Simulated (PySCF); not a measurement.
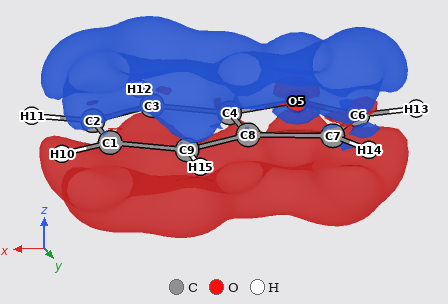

C₈H₆O, SMILES `c1ccc2occc2c1`. Change of the electron density in a uniform field of 0.41 V/Å, surfaces at ±0.002 e/Å³ (blue: gain, red: loss).

Level of theory: BP86/6-31+G* (PySCF), at a geometry from GFN2-xTB. No frequency check shows the geometry to be a minimum. The basis has diffuse s and p functions alone, which still leaves polarisabilities too small, most of all across bonds.

Q: Along which Cartesian direction does the field point?

A: Along −z: electrons gather on the +z side, against the field.

Q: How large is the response?

A: The induced dipole is 1.06 D (along the field); α along this axis, from the fields in both directions, is 52 bohr³ (7.7 Å³).

Q: Which atoms gain and lose the most charge?

A: Hardly any: no atom's Hirshfeld charge changes by as much as 0.002 e. The density shifts from one side of each atom to the other; 0.097 electrons are displaced in all.

Run time: the PySCF run behind this (15 atoms in its input) took 62 s of wall time on one thread of Intel Xeon 6975P-C (Granite Rapids). The host was shared with other jobs.
